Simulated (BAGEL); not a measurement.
# C2BrFO (SMILES O=C=C(F)Br): RI-MP2/6-31G(d) (density fitting with qzvpp-jkfit, spherical functions)

Aim: a single-point energy of C2BrFO. 

Program for the calculation: BAGEL 1.2.2.

## Step 1: Starting point

C2BrFO has 5 atoms, charge 0, and is taken as a singlet. SMILES: `O=C=C(F)Br`. The coordinates come from a GFN2-xTB relaxation.

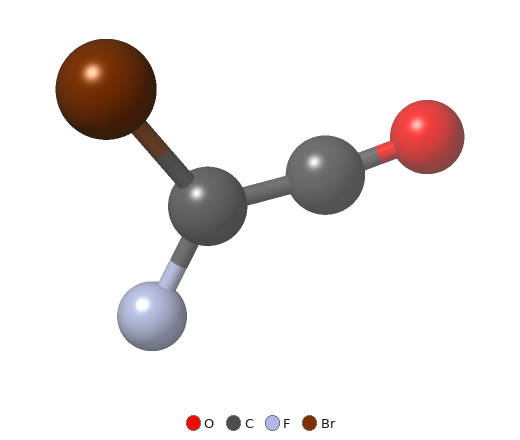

Viewed from a chosen angle; oxygen red, carbon dark grey, fluorine light blue, bromine brown.

## Step 2: A single-point energy at RI-MP2/6-31G(d) (density fitting with qzvpp-jkfit, spherical functions)

mp2.json reads:

```json
{ "bagel": [

{
  "title": "molecule",
  "basis": "6-31gs.json",
  "df_basis": "qzvpp-jkfit",
  "angstrom": "true",
  "geometry": [
    { "atom": "O", "xyz": [      -0.940480,      -1.084800,       1.449040 ] },
    { "atom": "C", "xyz": [      -0.321170,      -0.566490,       0.617000 ] },
    { "atom": "C", "xyz": [       0.305560,       0.124240,      -0.292940 ] },
    { "atom": "F", "xyz": [       1.433880,      -0.238420,      -0.917700 ] },
    { "atom": "Br", "xyz": [      -0.477800,       1.765470,      -0.855400 ] }
  ]
},

{ "title": "hf" },

{ "title": "mp2", "ncore": 13 }

]}
```

The basis set 6-31G* is read from a file made from the Basis Set Exchange's data (not shown).

The run is started by

```
$ BAGEL_NUM_THREADS=1 BAGEL mp2.json > mp2.out
```

The log of the run:

```text
* using 1 threads per process

  ===============================================================
  ===============================================================

  *** Geometry ***

  { "atom" : "O", "xyz" : [     -1.777250,     -2.049975,      2.738289 ] },
  { "atom" : "C", "xyz" : [     -0.606923,     -1.070511,      1.165961 ] },
  { "atom" : "C", "xyz" : [      0.577425,      0.234780,     -0.553576 ] },
  { "atom" : "F", "xyz" : [      2.709640,     -0.450549,     -1.734202 ] },
  { "atom" : "Br", "xyz" : [     -0.902911,      3.336255,     -1.616472 ] },

  Number of auxiliary basis functions:      570

  Since a DF basis is specified, we compute 2- and 3-index integrals:
    o Being stored without compression. Storage requirement is 0.035 GB

  Number of basis functions:       88
  Number of electrons      :       64

    * METHOD: MOLECULE                             0.32

  *** RHF ***

  === Nuclear Repulsion ===
   290.2258306201

      * DIIS with orbital gradients will be used.

  === RHF iteration (6-31gs.json) ===
      0      -2821.84082145          0.01959731           0.10
      1      -2821.90109010          0.01813358           0.10
      2      -2822.04226052          0.00166307           0.10
      3      -2822.04444836          0.00084712           0.10
      4      -2822.04495116          0.00019926           0.10
      5      -2822.04502138          0.00008712           0.10
      6      -2822.04503444          0.00003390           0.10
      7      -2822.04503626          0.00001215           0.10
      8      -2822.04503645          0.00000431           0.10
      9      -2822.04503649          0.00000240           0.10
     10      -2822.04503649          0.00000078           0.09
     11      -2822.04503650          0.00000038           0.09
     12      -2822.04503650          0.00000023           0.09
     13      -2822.04503650          0.00000016           0.09
     14      -2822.04503650          0.00000009           0.09
     15      -2822.04503650          0.00000003           0.09
     16      -2822.04503650          0.00000001           0.09
     17      -2822.04503650          0.00000001           0.09
    * SCF iteration converged.

    * Permanent dipole moment:
           (    0.040036,    -0.104382,     0.059114) a.u.

    * METHOD: HF                                   1.99

  *** RHF ***

  === Nuclear Repulsion ===
   290.2258306201

      * DIIS with orbital gradients will be used.

  === RHF iteration (6-31gs.json) ===
      0      -2822.04503650          0.00000000           0.09
    * SCF iteration converged.

    * Permanent dipole moment:
           (    0.040035,    -0.104382,     0.059115) a.u.

  === DF-MP2 calculation ===

    * freezing 13 orbitals
    * 3-index integral transformation done
    * assembly done

      MP2 correlation energy:   -0.8385138363      0.06

      MP2 total energy:       -2822.8835503321

    * METHOD: MP2                                  0.26

  ===============================================================
```

It took 2.7 s on 1 thread of Arm Neoverse V2, shared host; peak memory 0.15 GiB.

## Step 3: Outcome

At RI-MP2/6-31G* (density fitting with qzvpp-jkfit, spherical functions), 13 core orbitals frozen:

| quantity | value |
| --- | --- |
| total energy | -2822.88355 Eh |
| correlation energy (13 core orbitals frozen) | -838.5 mEh |
